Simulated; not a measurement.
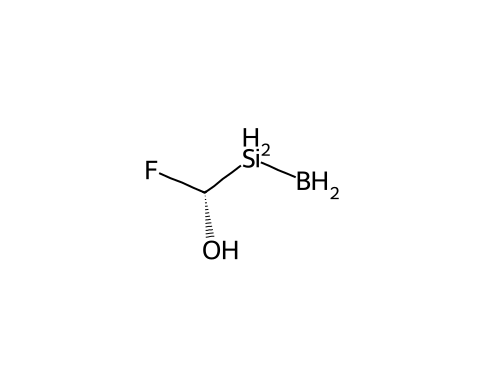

A structural formula.

Give its SMILES.

Answer. B[SiH2][C@H](O)F

What is the molecular formula?

Answer. CH6BFOSi.

An optimisation with PBE0-D4/def2-TZVP gave a structure of which point group?

Answer. C1.

More results for the same structure follow; atom numbers are the same in all pictures, views and colours differ. The geometry was computed by an optimisation with PBE0-D4/def2-TZVP.

### Shape

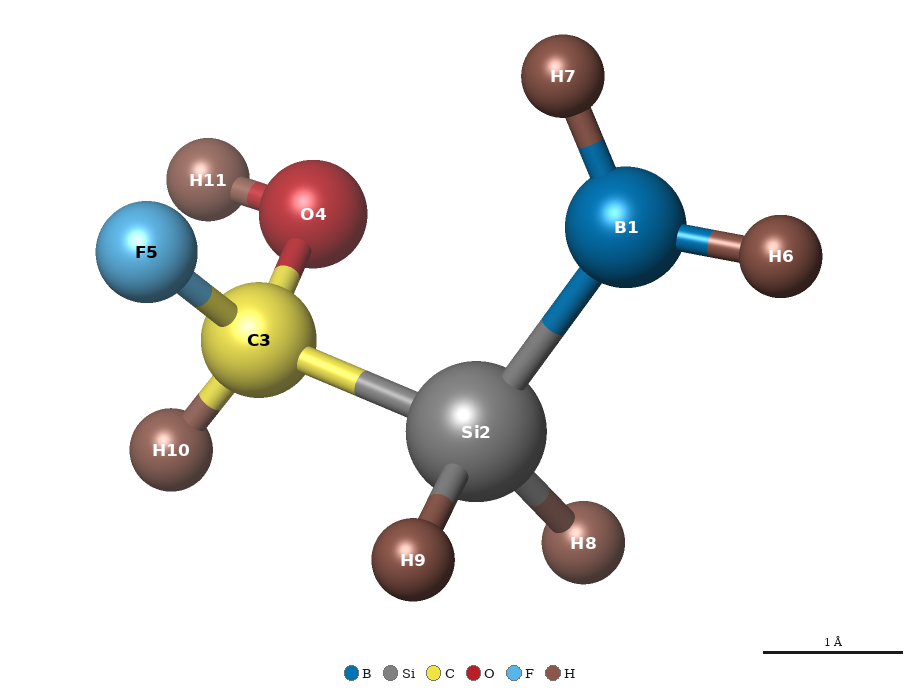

The atoms are numbered.

Give the bond lengths.

```tsv
bond	length (Å)	order
B1–Si2	2.007	single
B1–H6	1.196	single
B1–H7	1.193	single
Si2–C3	1.915	single
Si2–H8	1.490	single
Si2–H9	1.493	single
C3–O4	1.380	single
C3–F5	1.399	single
C3–H10	1.098	single
O4–H11	0.963	single
```

### Vibrations

Harmonic vibrations computed with RKS PBE0-D4/def2-TZVP at a stationary point of the same level.

List the wavenumbers.

Answer. 27 modes: 64, 76, 124, 210, 346, 382, 393, 543, 607, 613, 672, 699, 847, 906, 926, 996, 1141, 1167, 1203, 1346, 1420, 2194, 2210, 2594, 2685, 3015, 3818 cm⁻¹.

### Levels of theory compared

Program: an electronic-structure code.

Tabulate HOMO–LUMO gap (eV), HOMO energy (eV) at these levels: B3LYP-D4/def2-TZVPP; B97M-V/def2-TZVPP; BLYP-D4/def2-TZVPP; PBE-D4/def2-TZVPP; PBE0-D4/def2-TZVPP; SPW92 (LDA)/def2-TZVPP; r2SCAN-D4/def2-TZVPP; ωB97M-V/def2-SVP; ωB97X-V/def2-TZVPP.

```tsv
level	HOMO–LUMO gap (eV)	HOMO energy (eV)
B3LYP-D4/def2-TZVPP	5.36	−7.99
B97M-V/def2-TZVPP	3.93	−7.18
BLYP-D4/def2-TZVPP	3.42	−6.69
PBE-D4/def2-TZVPP	3.32	−6.76
PBE0-D4/def2-TZVPP	5.75	−8.17
SPW92 (LDA)/def2-TZVPP	3.15	−6.87
r2SCAN-D4/def2-TZVPP	3.95	−7.05
ωB97M-V/def2-SVP	10.02	−10.30
ωB97X-V/def2-TZVPP	10.40	−10.58
```

### Dipole moment

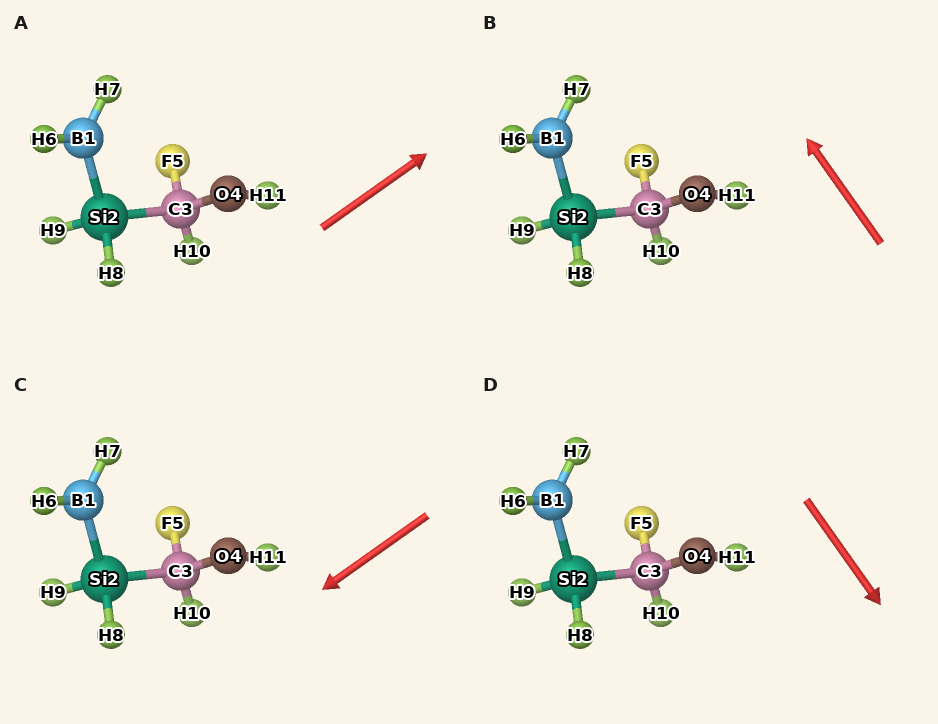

The same molecule four times, each with an arrow. Level of theory: RKS B3LYP-D4/def2-TZVPP.

Which arrow points along the dipole moment, from the negative to the positive end?

Answer. D. The dipole moment is 1.42 D; it points from the side of H6, H7 to the side of H10, H11 (the outermost atoms at the two ends).

### Charges

The questions are on Mulliken charges. Level of theory: RKS ωB97M-V/def2-TZVPP.

Which atom carries the highest charge (most positive or least negative)?

Answer. H11 (0.18 e).

And the lowest?

Answer. O4 (−0.29 e).

Give the Mulliken charges atom by atom.

```csv
atom,value (e)
B1,−0.16
Si2,0.13
C3,0.11
O4,−0.29
F5,−0.23
H6,0.09
H7,0.11
H8,−0.02
H9,−0.02
H10,0.11
H11,0.18
```

Mulliken values depend strongly on the basis set and can even reverse the polarity of a bond.

Time and hardware: 12 timed runs behind this (inputs of 11 atoms) took 1 s to 2 min of wall time each (median 3.7 s), on 4 threads of Arm Neoverse V2. Of these: BLYP-D4/def2-TZVPP single point, 1.8 s; PBE0-D4/def2-TZVPP single point, 2.5 s; r2SCAN-D4/def2-TZVPP single point, 3.5 s; wB97X-V/def2-TZVPP single point, 6.5 s; wB97M-V/def2-TZVPP single point, 9.5 s; PBE0-D4/def2-TZVP vibrational analysis, 2 min. This isn't a like-for-like benchmark. The hosts were shared, and the program was a development build.
